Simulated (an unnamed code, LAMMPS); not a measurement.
# A ladder of settings on glassy 58SiO2-12Al2O3-15Na2O-15K2O (mol %) (84 atoms), part 3 of 4

Aim: see how far forces, energy, pressure and gap of glassy 58SiO2-12Al2O3-15Na2O-15K2O (mol %) (84 atoms) move when the settings change, and what each change costs. A setting counts as converged where the r.m.s. difference of forces stays under 1 % of the r.m.s. force.

unnamed code; Kohn-Sham DFT, PBE, PAW (set soft_2), plane waves.

The cell: 15 Si, 6 Al, 8 Na, 8 K and 47 O. The quench rate of 30 K/ps is many orders above laboratory rates. The network of bonds at the start is that of the classical potential that made the cell. Only the Γ point is sampled in the main run, in a cell whose shortest periodic width is 11 Å.

So far. Step 6 (Cutoff 200 eV): Forces differ from the reference by 320 meV/Å r.m.s., 26 % of their size, far over a tolerance of 1 %; the energy by +4041 meV/atom, the pressure by +2.6 GPa and the gap by -0.20 eV. The setting is coarser than the default on purpose.

## 7. Dispersion D4

Semilocal functionals miss long-range dispersion, so a term for it is added. Such a term doesn't depend on the density, so the levels stay.

This step: Kohn-Sham DFT, PBE+D4, PAW (set soft_2), plane waves (unnamed code).

Contents of input.yaml:

```yaml
crystal:
  lattice:
    - [10.59257, 0.0, 0.0]
    - [0.0, 10.59257, 0.0]
    - [0.0, 0.0, 10.59257]
  atoms:
    [... the 84 atom lines of step 3 ...]
kpoints:
  mp_grid: { grid: [1, 1, 1] }
hamiltonian:
  xc: pbe
  dispersion: d4
scf:
  occupations: { method: fixed }
output:
  forces: true
  stress: true
  populations: true
  dos:
    method: { smearing: { sigma: 0.1 } }
    de: 0.1
    projected: { site_lists: { Al: [Al], K: [K], Na: [Na], O: [O], Si: [Si] } }
  eigenvalues: true
```

Started as:

```bash
$ dft run input.yaml --threads 4 --pin off --max-ram 8192MiB --backend cpu --events-out ev --progress --plain --runs-dir out
```

Numbers of over 12 decimals in the logs are rounded to 6 here.

What it wrote:

```text
[...]
Crystal: 84 atoms, lattice volume = 1188.513 Å³
Basis set: ecut = 420 eV, 23127 PW (Γ), exchange–correlation on 144×144×144 points (8 copies of the dense FFT grid, shifted against one another)
Bands: 336, of which v1, the nominal top of the filled ones, is band 252 counted from 1 (251 counted from 0)
Symmetry: 1 space group operations
[...]
k-points: 1
[...]
SCF iter   1: F=—  HF=-63724.027261 eV  |F-HF|=—  |Δ(HF+E_count)|=         —  Δρ=2.03e-3  dr2=1.09e-1  ethr=1.77e-3  ⟨swp⟩=4.0  Hψ=1277  notcnv=0  defer=82
[...]
SCF iter   9: F=—  HF=-63724.019189 eV  |F-HF|=—  |Δ(HF+E_count)|=   5.62e-7  Δρ=2.99e-6  dr2=1.14e-7  ethr=3.60e-10  ⟨swp⟩=2.0  Hψ=440  notcnv=0  defer=80
SCF iter  10: F=-63724.019190 eV  HF=-63724.019190 eV  |F-HF|=5.03e-9  |Δ(HF+E_count)|=   1.50e-7  Δρ=1.84e-6  dr2=3.30e-8  ethr=1.98e-11  ⟨swp⟩=18.0  Hψ=2222  notcnv=0
SCF 1 converged in 10 iterations: F = -63724.019190 eV  dr2 = 3.30e-8
[...]
SCF converged after 10 iterations
Free energy (F): -63724.019190 eV
[...]
Internal energy: -63724.019190 eV  (E = F + TS)
E sigma→0 (E₀):  -63724.019190 eV
Fermi energy:    4.095086 eV
[...]
Σ components = -63724.019190   (vs F -63724.019190, Δ=0.00e0)
--- Forces (eV/Å), atoms counted from 1 ---
  atom   1  Si    -1.71115935     1.25735926    -0.22169326
  atom   2  Si    -0.17518334     0.11143103     1.04093475
  atom   3  Si    -1.73135454    -0.59028475    -0.62031943
  atom   4  Si    -1.84684013    -2.29472728     1.67600158
[...]
atom  84  O     -0.68483782    -1.61475093    -1.15025347
  max |Σ_I F_I| component: 4.30e-5 eV/Å
--- Stress (GPa, compression-positive) ---
        5.068112      -0.815240       0.746220
       -0.815234       5.828980      -1.221512
        0.746220      -1.221515       3.383021
  P = ⅓ Tr σ = 4.7600 GPa (47.600 kbar)
--- Band table (eV) ---
[...]
--- Löwdin populations: 84 sites ---
  site symbol       q [e]
     0     Si      2.3112
     1     Si      2.3651
     2     Si      2.3176
[...]
83      O      6.8391
  spilling = 0.009779 (of n_electrons = 504.000000)
```

Elapsed: 19 s, on 4 threads of Arm Neoverse V1, shared host; peak memory 1.4 GiB.

Forces differ from the reference by 14 meV/Å r.m.s., 1.1 % of their size; the pressure by -1.6 GPa.

## 8. Support functions low

The cell is solved in localised support functions.

This step: Kohn-Sham DFT, PBE, PAW (set soft_2), localised support functions (low) (unnamed code).

input.yaml, the sections that differ from step 7:

```yaml
hamiltonian:
  xc: pbe
scf:
  occupations: { method: fixed }
  eigensolver: { kind: { support_functions: { accuracy: low } } }
  max_iter: 150
output:
  forces: true
  stress: true
  populations: true
  dos:
    method: { smearing: { sigma: 0.15 } }
    de: 0.1
    projected: { site_lists: { Al: [Al], K: [K], Na: [Na], O: [O], Si: [Si] } }
  eigenvalues: true
# crystal, kpoints: as in step 7
```

What it wrote:

```text
Warning: scf.eigensolver.kind.support_functions: disabling space-group detection — the functions' gradient is summed over unrotated k-points, so no spatial operation reduces the k-mesh or symmetrises the density; time reversal is kept, so that k and −k are solved as one point where they differ and the mesh holds both, and exact exchange and, on two spinor components, a DFT+U term hold to it where the run has them: [...]
settings of this run that can trade accuracy for cost: scf.eigensolver.kind.support_functions; scf.eigensolver.kind.support_functions.accuracy: low [...]
[...]
Crystal: 84 atoms, lattice volume = 1188.513 Å³
Basis set: ecut = 420 eV, 23127 PW (Γ), exchange–correlation on 150×150×150 points (8 copies of the dense FFT grid, shifted against one another)
Bands: 303, of which v1, the nominal top of the filled ones, is band 252 counted from 1 (251 counted from 0)
Symmetry: 1 space group operations
k-points: 1
[...]
SCF iter   1: F=—  HF=-63710.263601 eV  |F-HF|=—  |Δ(HF+E_count)|=         —  Δρ=9.38e-2  dr2=1.28e2  ethr=1.00e-1
[...]
SCF iter  12: F=—  HF=-63712.416269 eV  |F-HF|=—  |Δ(HF+E_count)|=   2.92e-3  Δρ=3.59e-5  dr2=2.72e-5  ethr=1.66e-8  κ⁻¹=3.1e-5(r=7)
SCF iter  13: F=-63712.418624 eV  HF=-63712.418624 eV  |F-HF|=2.95e-7  |Δ(HF+E_count)|=   2.35e-3  Δρ=1.19e-5  dr2=3.82e-6  ethr=5.40e-9
SCF 1 converged in 13 iterations: F = -63712.448753 eV  dr2 = 3.82e-6
[...]
output.dos: on the support functions the solved levels are converged up to 7.376 eV from the Fermi level, so that the curves end at 6.521 eV, below the run's highest bands: a larger scf.n_extra_bands or scf.max_iter (beside forces or a stress its default or more) can extend them
SCF converged after 13 iterations
[...]
Free energy (F): -63712.448753 eV
[...]
Internal energy: -63712.448753 eV  (E = F + TS)
E sigma→0 (E₀):  -63712.448753 eV
Fermi energy:    4.094910 eV
[...]
Σ components = -63712.448753   (vs F -63712.448753, Δ=0.00e0)
--- Forces (eV/Å), atoms counted from 1 ---
  atom   1  Si    -1.72557437     1.24487529    -0.17067312
  atom   2  Si    -0.16894084     0.13813645     1.09463712
  atom   3  Si    -1.72695335    -0.60287493    -0.57125403
  atom   4  Si    -1.86060788    -2.28852046     1.64600963
[...]
atom  84  O     -0.68712113    -1.61372344    -1.15081684
  max |Σ_I F_I| component: 3.58e-3 eV/Å
--- Stress (GPa, compression-positive) ---
        6.677118      -0.809415       0.749946
       -0.809408       7.420089      -1.230402
        0.749946      -1.230404       4.938271
  P = ⅓ Tr σ = 6.3452 GPa (63.452 kbar)
--- Band table (eV) ---
[...]
--- Löwdin populations: 84 sites ---
  site symbol       q [e]
     0     Si      2.3118
     1     Si      2.3658
     2     Si      2.3181
[...]
83      O      6.8385
  spilling = 0.009811 (of n_electrons = 504.000000)
[...]
```

Run time: 2.4 min. Hardware: 4 threads; peak memory 2.7 GiB.

The program notes that the band table was not solved further than the SCF left it and it switched symmetry off.

Keys that differ from the reference: support_functions.accuracy = "low" and scf.max_iter = 150.

Forces differ from the reference by 0.67 meV/Å r.m.s., 0.055 % of their size, well within a tolerance of 1 %; the energy by -4.4 meV/atom. It took 2.4 min and 13 cycles; the reference's time can't be set against it, since the two runs asked for unlike analyses.

## 9. Accuracy high

The program's preset is set to high. The cutoff stays at 420 eV, so this doesn't test the plane-wave basis.

This step: Kohn-Sham DFT, PBE, PAW (set soft_2), plane waves (unnamed code).

input.yaml, the sections that differ from step 8:

```yaml
scf:
  occupations: { method: fixed }
output:
  forces: true
  stress: true
  populations: true
  dos:
    method: { smearing: { sigma: 0.08 } }
    de: 0.1
    projected: { site_lists: { Al: [Al], K: [K], Na: [Na], O: [O], Si: [Si] } }
  eigenvalues: true
accuracy: high
# crystal, kpoints, hamiltonian: as in step 8
```

What it wrote:

```text
[...]
Crystal: 84 atoms, lattice volume = 1188.513 Å³
Basis set: ecut = 420 eV, 23127 PW (Γ), exchange–correlation on 162×162×162 points (8 copies of the dense FFT grid, shifted against one another)
Bands: 336, of which v1, the nominal top of the filled ones, is band 252 counted from 1 (251 counted from 0)
Symmetry: 1 space group operations
[...]
k-points: 1
[...]
SCF iter   1: F=—  HF=-63712.086810 eV  |F-HF|=—  |Δ(HF+E_count)|=         —  Δρ=2.03e-3  dr2=1.09e-1  ethr=1.77e-3  ⟨swp⟩=4.0  Hψ=1277  notcnv=0  defer=82
[...]
SCF iter  11: F=—  HF=-63712.079038 eV  |F-HF|=—  |Δ(HF+E_count)|=   4.30e-9  Δρ=5.53e-7  dr2=3.88e-9  ethr=7.27e-12  ⟨swp⟩=2.0  Hψ=472  notcnv=0
SCF iter  12: F=-63712.079038 eV  HF=-63712.079038 eV  |F-HF|=2.91e-11  |Δ(HF+E_count)|=   3.83e-9  Δρ=2.65e-7  dr2=6.86e-10  ethr=1.00e-12  ⟨swp⟩=5.0  Hψ=1212  notcnv=0
SCF 1 converged in 12 iterations: F = -63712.079038 eV  dr2 = 6.86e-10
[...]
SCF converged after 12 iterations
Free energy (F): -63712.079038 eV
[...]
Internal energy: -63712.079038 eV  (E = F + TS)
E sigma→0 (E₀):  -63712.079038 eV
Fermi energy:    4.095089 eV
[...]
Σ components = -63712.079038   (vs F -63712.079038, Δ=0.00e0)
--- Forces (eV/Å), atoms counted from 1 ---
  atom   1  Si    -1.72525791     1.24517624    -0.17154322
  atom   2  Si    -0.16882752     0.13721076     1.09466065
  atom   3  Si    -1.72735399    -0.60281561    -0.57018657
  atom   4  Si    -1.86048957    -2.28890667     1.64658317
[...]
atom  84  O     -0.68656599    -1.61266392    -1.14921891
  max |Σ_I F_I| component: 4.96e-5 eV/Å
--- Stress (GPa, compression-positive) ---
        6.671637      -0.809997       0.749866
       -0.809992       7.413970      -1.230696
        0.749866      -1.230698       4.932960
  P = ⅓ Tr σ = 6.3395 GPa (63.395 kbar)
--- Band table (eV) ---
[...]
--- Löwdin populations: 84 sites ---
  site symbol       q [e]
     0     Si      2.3112
     1     Si      2.3651
     2     Si      2.3176
[...]
83      O      6.8391
  spilling = 0.009779 (of n_electrons = 504.000000)
```

The job ended after 21 s (4 threads; peak memory 1.5 GiB).

Forces differ from the reference by 0.012 meV/Å r.m.s., 0.001 % of their size, well within a tolerance of 1 %.

## 10. K-mesh 2×2×2

A denser mesh tests the sampling of the Brillouin zone.

input.yaml, the sections that differ from step 9:

```yaml
kpoints:
  mp_grid: { grid: [2, 2, 2] }
output:
  forces: true
  stress: true
  populations: true
  dos:
    method: { smearing: { sigma: 0.1 } }
    de: 0.1
    projected: { site_lists: { Al: [Al], K: [K], Na: [Na], O: [O], Si: [Si] } }
  eigenvalues: true
# crystal, hamiltonian, scf: as in step 9
# accuracy: removed
```

What it wrote:

```text
[...]
Crystal: 84 atoms, lattice volume = 1188.513 Å³
Basis set: ecut = 420 eV, 23127 PW (Γ), exchange–correlation on 144×144×144 points (8 copies of the dense FFT grid, shifted against one another)
Bands: 336, of which v1, the nominal top of the filled ones, is band 252 counted from 1 (251 counted from 0)
Symmetry: 1 space group operations
[...]
k-points: 8
[...]
SCF iter   1: F=—  HF=-63712.201632 eV  |F-HF|=—  |Δ(HF+E_count)|=         —  Δρ=2.02e-3  dr2=1.07e-1  ethr=1.77e-3  ⟨swp⟩=4.4  Hψ=9855  notcnv=0  defer=653
[...]
SCF iter   9: F=—  HF=-63712.187503 eV  |F-HF|=—  |Δ(HF+E_count)|=   5.87e-7  Δρ=3.43e-6  dr2=1.45e-7  ethr=4.21e-10  ⟨swp⟩=2.0  Hψ=3501  notcnv=0  defer=651
SCF iter  10: F=-63712.187504 eV  HF=-63712.187504 eV  |F-HF|=7.14e-9  |Δ(HF+E_count)|=   1.63e-7  Δρ=1.67e-6  dr2=2.89e-8  ethr=1.98e-11  ⟨swp⟩=18.2  Hψ=17738  notcnv=0
SCF 1 converged in 10 iterations: F = -63712.187504 eV  dr2 = 2.89e-8
[...]
SCF converged after 10 iterations
Free energy (F): -63712.187504 eV
[...]
Internal energy: -63712.187504 eV  (E = F + TS)
E sigma→0 (E₀):  -63712.187504 eV
Fermi energy:    4.096818 eV
[...]
Σ components = -63712.187504   (vs F -63712.187504, Δ=0.00e0)
--- Forces (eV/Å), atoms counted from 1 ---
  atom   1  Si    -1.72124908     1.24832328    -0.17172994
  atom   2  Si    -0.16659232     0.13737705     1.09484200
  atom   3  Si    -1.72379865    -0.60211909    -0.56768923
  atom   4  Si    -1.86451517    -2.28537428     1.64366525
[...]
atom  84  O     -0.68281722    -1.61626721    -1.14675838
  max |Σ_I F_I| component: 4.84e-5 eV/Å
--- Stress (GPa, compression-positive) ---
        6.683733      -0.808759       0.749727
       -0.808753       7.420123      -1.226348
        0.749727      -1.226350       4.939569
  P = ⅓ Tr σ = 6.3478 GPa (63.478 kbar)
--- Band table (eV; the first three rows and the last of 8) ---
[...]
--- Löwdin populations: 84 sites ---
  site symbol       q [e]
     0     Si      2.3116
     1     Si      2.3650
     2     Si      2.3178
[...]
83      O      6.8384
  spilling = 0.009770 (of n_electrons = 504.000000)
```

Wall time 3.4 min (4 threads); peak memory 7.2 GiB; 13 min of CPU time.

Forces differ from the reference by 3.9 meV/Å r.m.s., 0.32 % of their size, within a tolerance of 1 %; the energy by -1.3 meV/atom. It took 3.4 min and 10 cycles; the reference's time can't be set against it, since the two runs asked for unlike analyses.

## 11. Functional r2SCAN (500 eV)

The meta-GGA r2SCAN uses the kinetic energy density as well as the density and its gradient. Besides, the cutoff goes from 420 to 500 eV.

This step: Kohn-Sham DFT, r2SCAN, PAW (set soft_2), plane waves (unnamed code).

input.yaml: that of step 10 with these lines changed.

```diff
@@ -8,5 +8,5 @@
 kpoints:
-  mp_grid: { grid: [2, 2, 2] }
+  mp_grid: { grid: [1, 1, 1] }
 hamiltonian:
-  xc: pbe
+  xc: r2scan
 scf:
@@ -16,3 +16,3 @@
   stress: true
-  populations: true
+  populations: intrinsic
   dos:
```

What it wrote:

```text
[...]
Crystal: 84 atoms, lattice volume = 1188.513 Å³
Basis set: ecut = 500 eV, 30095 PW (Γ), exchange–correlation on 320×320×320 points (64 copies of the dense FFT grid, shifted against one another)
Bands: 336, of which v1, the nominal top of the filled ones, is band 252 counted from 1 (251 counted from 0)
Symmetry: 1 space group operations
[...]
k-points: 1
[...]
SCF iter   1: F=—  HF=-63899.421488 eV  |F-HF|=—  |Δ(HF+E_count)|=         —  Δρ=7.68e-3  dr2=7.27e-1  dr2_τ=5.58e0  ethr=1.77e-3  ⟨swp⟩=4.0  Hψ=1247  notcnv=0  defer=81
[...]
SCF iter   9: F=—  HF=-63901.548163 eV  |F-HF|=—  |Δ(HF+E_count)|=   5.90e-7  Δρ=2.85e-6  dr2=1.08e-7  dr2_τ=1.02e-8  ethr=2.06e-10  ⟨swp⟩=2.0  Hψ=495  notcnv=0  defer=77
SCF iter  10: F=-63901.548163 eV  HF=-63901.548163 eV  |F-HF|=1.30e-8  |Δ(HF+E_count)|=   1.18e-7  Δρ=1.90e-6  dr2=3.70e-8  dr2_τ=4.72e-9  ethr=1.98e-11  ⟨swp⟩=18.0  Hψ=2146  notcnv=0
SCF 1 converged in 10 iterations: F = -63901.548163 eV  dr2 = 3.70e-8
[...]
SCF converged after 10 iterations
Free energy (F): -63901.548163 eV
[...]
Internal energy: -63901.548163 eV  (E = F + TS)
E sigma→0 (E₀):  -63901.548163 eV
Fermi energy:    3.708013 eV
[...]
Σ components = -63901.548163   (vs F -63901.548163, Δ=0.00e0)
--- Forces (eV/Å), atoms counted from 1 ---
  atom   1  Si    -1.81425643     1.15116700    -0.14313352
  atom   2  Si    -0.26444799     0.07774989     1.03078983
  atom   3  Si    -1.79177048    -0.68964572    -0.55995049
  atom   4  Si    -1.86174418    -2.35804216     1.73537236
[...]
atom  84  O     -0.88634133    -1.56282352    -1.11633457
  max |Σ_I F_I| component: 2.03e-4 eV/Å
--- Stress (GPa, compression-positive) ---
        2.805015      -0.858543       0.815844
       -0.858535       3.461657      -1.201037
        0.815847      -1.201041       0.862346
  P = ⅓ Tr σ = 2.3763 GPa (23.763 kbar)
--- Band table (eV) ---
[...]
--- intrinsic populations: 84 sites ---
  site symbol       q [e]
     0     Si      2.2592
     1     Si      2.3097
     2     Si      2.2661
[...]
83      O      6.9681
  spilling = 0.000000 (of n_electrons = 504.000000)
```

Run time: 51 s. Hardware: 4 threads; peak memory 3.1 GiB; 3.3 min of CPU time.

Forces differ from the reference by 141 meV/Å r.m.s., 11 % of their size; the pressure by -4.0 GPa and the gap by +0.43 eV. It took 51 s and 10 cycles; the reference's time can't be set against it, since the two runs asked for unlike analyses.

## 12. The ladder side by side

Each row is set against the plane-wave reference (Kohn-Sham DFT, PBE, PAW (set soft_2), plane waves; r.m.s. force component 1.23 eV/Å). Energies are set beside the reference only for runs with its functional, potentials and electron count. The program adds a Pulay correction for the finite basis to its stress, so pressure follows the cutoff otherwise than in a code without one. Times are for 4 threads of Arm Neoverse V1, shared host. The reference's time includes ELF and grids, which some other runs skip.

```
                       run  Δ force, r.m.s. (meV/Å)  share of r.m.s. force (%)  Δ energy (meV/atom)  Δ pressure (GPa)  Δ gap (eV)  cycles     time  host memory (GiB)
                 reference                        -                          -                    -                 -           -      10     19 s                1.4
          functional HSE06                      174                       14.1                    -             -3.79        1.47      16  4.4 min                3.4
             cutoff 500 eV                    0.539                     0.0439                -3.04            0.0136      8.0e-4      10     23 s                1.8
             cutoff 200 eV                      320                       26.0                 4041              2.63      -0.204      11    8.7 s               0.68
             dispersion D4                     13.9                       1.13                    -             -1.58           0      10     19 s                1.4
     support functions low                    0.674                     0.0549                -4.40            0.0057      8.0e-4      13  2.4 min                2.7
             accuracy high                    0.012                      0.001                    0                 0      1.0e-4      12     21 s                1.5
              k-mesh 2×2×2                     3.91                      0.318                -1.29            0.0083     -0.0012      10  3.4 min                7.2
functional r2SCAN (500 eV)                      141                       11.5                    -             -3.96       0.430      10     51 s                3.1
```

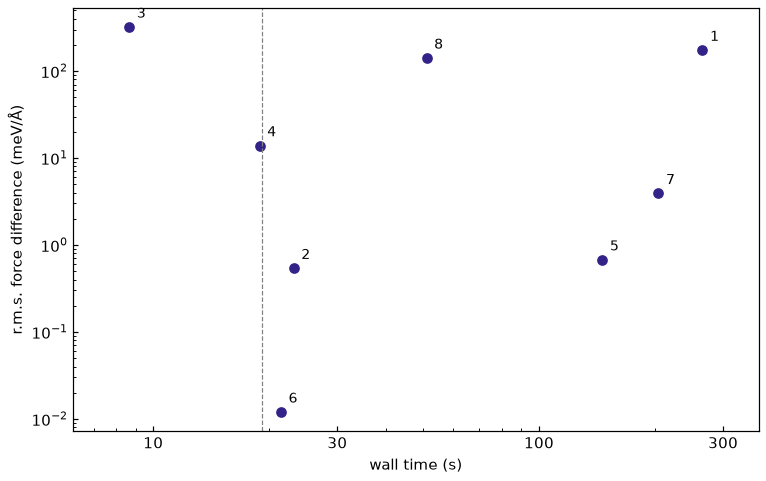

Force difference from the reference against wall time; the dashed line marks the reference's time. Points: 1 functional HSE06; 2 cutoff 500 eV; 3 cutoff 200 eV; 4 dispersion D4; 5 support functions low; 6 accuracy high; 7 k-mesh 2×2×2; 8 functional r2SCAN (500 eV).

[end of part 3 of 4]

[Logs are printed without paths, hosts, clocks, repeated set-up lines and the standing remarks that a program may print on its own settings, such as how far it seeks lower states.]

[Hosts, paths, dates, database ids (printed as entryN), source tags and the programs' standing remarks are cut or masked in the printed files.]
